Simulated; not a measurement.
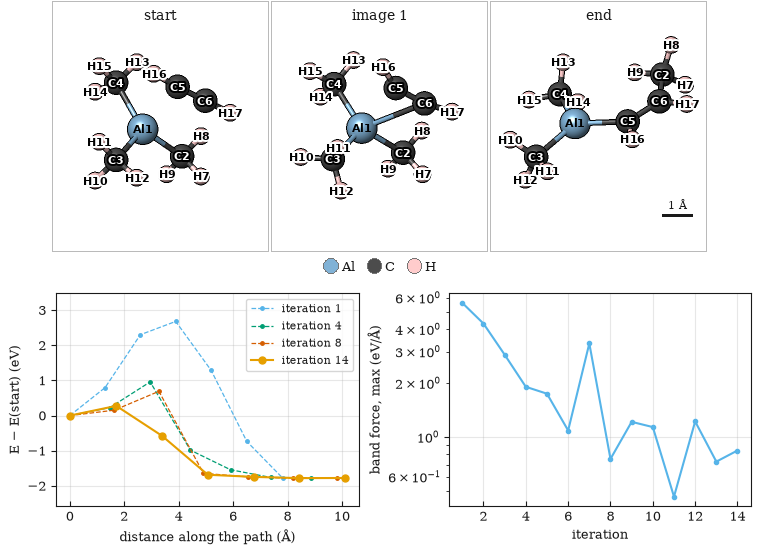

A nudged-elastic-band calculation for C5H11Al, made up of C3H9Al and C2H2. Images are numbered from 0 (start) to 6 (end). The plot follows the band through its iterations. The picture is a ball-and-stick view, seen from a free direction.

Theory: RKS PBE0-D4/def2-SVP.

The input:
```yaml
crystal:
  periodic: [false, false, false]
  atoms:
    - {symbol: Al, position_ang: [-0.094456, 0.054819, 0.364913]}
    - {symbol: C, position_ang: [0.098744, 2.017885, 0.283279]}
    - {symbol: C, position_ang: [-1.912250, -0.699326, 0.318964]}
    - {symbol: C, position_ang: [1.350817, -0.983577, 1.206410]}
    - {symbol: C, position_ang: [0.441210, -0.969560, -1.933563]}
    - {symbol: C, position_ang: [0.605155, 0.198935, -2.160880]}
    - {symbol: H, position_ang: [-0.590465, 2.494129, -0.421253]}
    - {symbol: H, position_ang: [1.115070, 2.345581, 0.042700]}
    - {symbol: H, position_ang: [-0.133672, 2.434371, 1.271020]}
    - {symbol: H, position_ang: [-2.419731, -0.509286, 1.272430]}
    - {symbol: H, position_ang: [-1.928391, -1.783766, 0.170191]}
    - {symbol: H, position_ang: [-2.531705, -0.247650, -0.462028]}
    - {symbol: H, position_ang: [2.342393, -0.672131, 0.863682]}
    - {symbol: H, position_ang: [1.332766, -0.836331, 2.293030]}
    - {symbol: H, position_ang: [1.264746, -2.061900, 1.038438]}
    - {symbol: H, position_ang: [0.305751, -2.014867, -1.771392]}
    - {symbol: H, position_ang: [0.754017, 1.232372, -2.376139]}
basis:
  gaussian: {orbitals: def2-SVP}
hamiltonian: {xc: pbe0, dispersion: d4}
neb:
  images: 5
  climbing: true
  max_iterations: 30
  initial_path: idpp
  spring: 500.0
  final_atoms:
    - {symbol: Al, position_ang: [-0.550137, -0.700083, 0.350286]}
    - {symbol: C, position_ang: [1.463758, 1.854219, -0.924972]}
    - {symbol: C, position_ang: [-1.923815, -2.082402, 0.529958]}
    - {symbol: C, position_ang: [0.660510, -0.359569, 1.854555]}
    - {symbol: C, position_ang: [-0.468304, 0.270854, -1.337160]}
    - {symbol: C, position_ang: [0.360643, 1.249128, -1.723510]}
    - {symbol: H, position_ang: [1.306591, 2.931612, -0.805797]}
    - {symbol: H, position_ang: [2.421727, 1.740610, -1.443595]}
    - {symbol: H, position_ang: [1.552732, 1.407403, 0.065251]}
    - {symbol: H, position_ang: [-1.474931, -3.053129, 0.769111]}
    - {symbol: H, position_ang: [-2.532115, -2.210102, -0.368974]}
    - {symbol: H, position_ang: [-2.602546, -1.851985, 1.359294]}
    - {symbol: H, position_ang: [1.707452, -0.526215, 1.578321]}
    - {symbol: H, position_ang: [0.594027, 0.676721, 2.203365]}
    - {symbol: H, position_ang: [0.439606, -1.007548, 2.707247]}
    - {symbol: H, position_ang: [-1.205614, -0.017261, -2.090721]}
    - {symbol: H, position_ang: [0.250419, 1.677447, -2.722862]}
```

Command:
```bash
dft run in.yaml --threads 4 --pin off --events-out ev --progress --plain --max-ram 46080MiB --backend cpu
```

Q: How did the profile develop, and is the result final?

A: The result isn't final. The run hit its time limit after 14 iterations, unconverged. The largest component of the band force went from 5.6 to 0.84 eV/Å. The barrier read from it is provisional: over the last two iterations the highest image moved from 0.17 eV to 0.28 eV. The largest force component is 0.82 eV/Å at the start and 0.30 eV/Å at the end; unless such forces sit on atoms held in place, that end is no minimum, and the barrier measured from it can be far off. The settings are unsound (stiff springs), so the numbers of this run aren't to be trusted. The first iteration put the highest image at 2.68 eV. The highest point, image 1, lies 0.28 eV above the start and 2.05 eV above the end; the end is at −1.78 eV relative to the start.

Limits of the set-up: the start holds two separate molecules, 2.6 Å apart at their closest, whose relative position is a soft coordinate.

The run behind this (17 atoms in its input) was stopped at its time limit after 2.5 min of wall time on 4 threads of AMD EPYC 7R13. The host was shared with other jobs. The program was a development build.
